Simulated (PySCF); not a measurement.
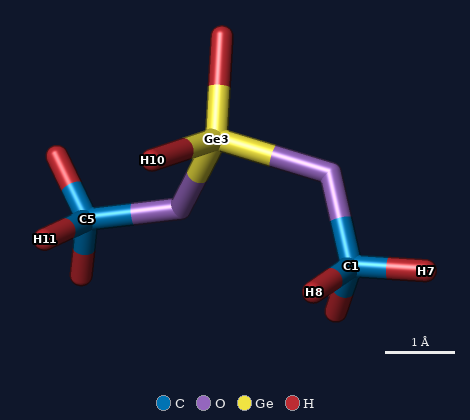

*The structure as given in the input (stick view, seen at a tilt; atoms are numbered from 1 in the order of the input). Sticks mark near contacts.*

Bond lengths as drawn: C–H 1.10 to 1.11 Å, C–O 1.40 to 1.41 Å, Ge–H 1.53 to 1.55 Å and Ge–O 1.77 to 1.79 Å.

**C2H8GeO2: NMR shielding calculation**

The run: NMR shielding calculation of C2H8GeO2, SMILES C[O][GeH2][O]C. Method and program: GIAO PBE0/pcSseg-1 NMR shielding, non-relativistic, gas phase (PySCF 2.14.0).

The geometry comes from this level: PBE0-D3(BJ)/ma-def2-SVP. Figures and captions count atoms from 1; the log counts them from 0 in places.

## Input file
```
{"job": {"kind": "nmr", "xc": "PBE0", "basis": "pcSseg-1", "pop": false}, "charge": 0, "multiplicity": 1}
C     -2.010852    -0.188592    -1.204043
O     -1.833051     0.494887     0.010604
Ge    -0.214471     0.914497     0.588612
O      0.677822    -0.630836     0.639883
C      2.075716    -0.675335     0.695742
H     -1.553245    -1.193200    -1.183149
H     -3.092165    -0.302646    -1.376496
H     -1.587658     0.368459    -2.061993
H     -0.406284     1.503000     1.991402
H      0.515886     1.833793    -0.417245
H      2.553524    -0.052701    -0.085903
H      2.468600    -0.351664     1.678666
H      2.396201    -1.716958     0.535780
```

The first line tells a small driver script what to run in PySCF; the rest is the geometry in Å.

Run on 1 CPU thread, shared host.

Launched with:
```bash
OMP_NUM_THREADS=1 python <driver script> task.json out
```

## What the program printed
```
coarse grid: 47912 points
cycle   1  E = -2307.5198374497  dE = -2.611e-01  |g| = 1.260e+00  |ddm| = 3.147e+00
cycle   2  E = -2307.1017340808  dE =  4.181e-01  |g| = 1.938e+00  |ddm| = 2.111e+00
cycle   3  E = -2307.7070458878  dE = -6.053e-01  |g| = 2.378e-01  |ddm| = 1.600e+00
cycle   4  E = -2307.7162044866  dE = -9.159e-03  |g| = 7.642e-02  |ddm| = 1.778e-01
cycle   5  E = -2307.7167612182  dE = -5.567e-04  |g| = 1.101e-02  |ddm| = 4.928e-02
cycle   6  E = -2307.7167784024  dE = -1.718e-05  |g| = 4.356e-03  |ddm| = 1.080e-02
cycle   7  E = -2307.7167815752  dE = -3.173e-06  |g| = 1.383e-03  |ddm| = 3.432e-03
final grid: 100848 points
cycle   8  E = -2307.7167711142  dE =  6.019e-07  |g| = 2.372e-03  |ddm| = 2.588e-03
cycle   9  E = -2307.7167689968  dE =  2.117e-06  |g| = 4.200e-03  |ddm| = 4.134e-03
cycle  10  E = -2307.7167721081  dE = -3.111e-06  |g| = 1.059e-04  |ddm| = 2.635e-03
cycle  11  E = -2307.7167721099  dE = -1.719e-09  |g| = 1.901e-05  |ddm| = 9.174e-05
cycle  12  E = -2307.7167721099  dE = -3.820e-11  |g| = 3.573e-06  |ddm| = 1.025e-05
```

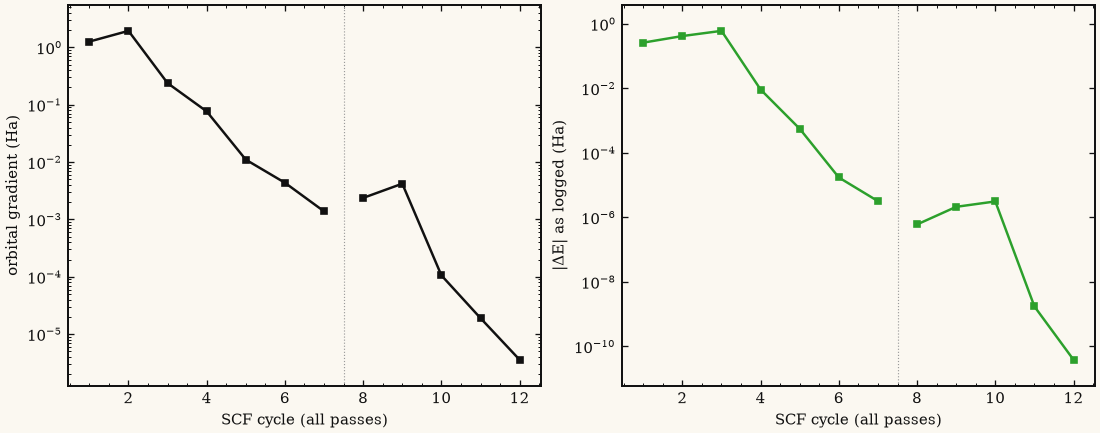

*Convergence of the self-consistent field: orbital gradient and size of the energy change against the SCF cycle. The dotted line marks the change from a coarse to the final integration grid.*

The first 7 cycles use a coarse grid, the final grid takes over at cycle 8, and the field converges after 12 cycles in all.

```
converged SCF energy = -2307.7167721099

GIAO shielding tensors (ppm)
atom      isotropic    diamagn.    paramagn.     s11        s22        s33       span
  0 C      129.142     244.107    -114.965    100.500    104.473    182.452     81.951
  1 O      306.938     400.598     -93.660    227.160    330.062    363.591    136.431
  2 Ge    1315.887    2757.829   -1441.942   1263.810   1288.634   1395.218    131.408
  3 O      319.425     403.414     -83.989    268.712    318.224    371.339    102.628
  4 C      130.520     240.890    -110.369    102.727    105.335    183.499     80.772
  5 H       27.395      30.424      -3.029     22.362     26.003     33.820     11.457
  6 H       27.482      27.639      -0.157     23.238     24.962     34.247     11.009
  7 H       27.827      29.632      -1.805     23.944     25.091     34.446     10.502
  8 H       26.081      28.451      -2.370     19.814     20.885     37.545     17.731
  9 H       26.039      29.374      -3.335     20.344     21.413     36.359     16.016
 10 H       27.824      28.853      -1.030     23.680     25.350     34.441     10.761
 11 H       27.751      27.648       0.103     23.321     25.039     34.894     11.573
 12 H       27.391      27.866      -0.475     23.169     24.858     34.145     10.976
```

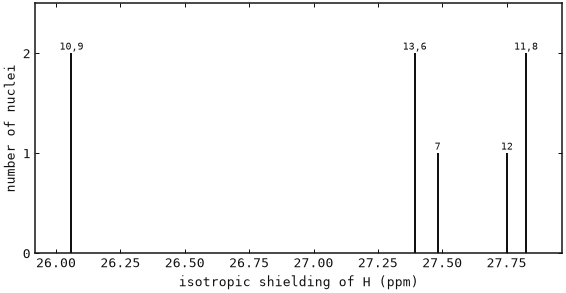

*Isotropic shieldings of the hydrogen nuclei in this fixed geometry, labelled by atom number; shielding grows to the right, so chemical shift grows to the left.*

The least shielded is H10 (26.0 ppm), the most shielded H8 (27.8 ppm).

## Results in brief

```json
{"quantity": "outcome", "value": "converged"}
{"quantity": "total energy", "value": "−2307.716772 hartree"}
{"quantity": "HOMO", "value": "−7.82 eV"}
{"quantity": "LUMO", "value": "0.72 eV"}
{"quantity": "dipole moment", "value": "1.89 D"}
{"quantity": "isotropic shielding, C", "value": "129.1 to 130.5 ppm"}
{"quantity": "isotropic shielding, O", "value": "306.9 to 319.4 ppm"}
{"quantity": "isotropic shielding, Ge", "value": "1315.9 ppm"}
{"quantity": "isotropic shielding, H", "value": "26.0 to 27.8 ppm"}
{"quantity": "wall time", "value": "14 s"}
{"quantity": "peak memory", "value": "0.87 GiB"}
```

Spin–orbit coupling is left out, which matters for the heavy atoms.

Hardware: one thread of Arm Neoverse V1. The machine was shared with other jobs.
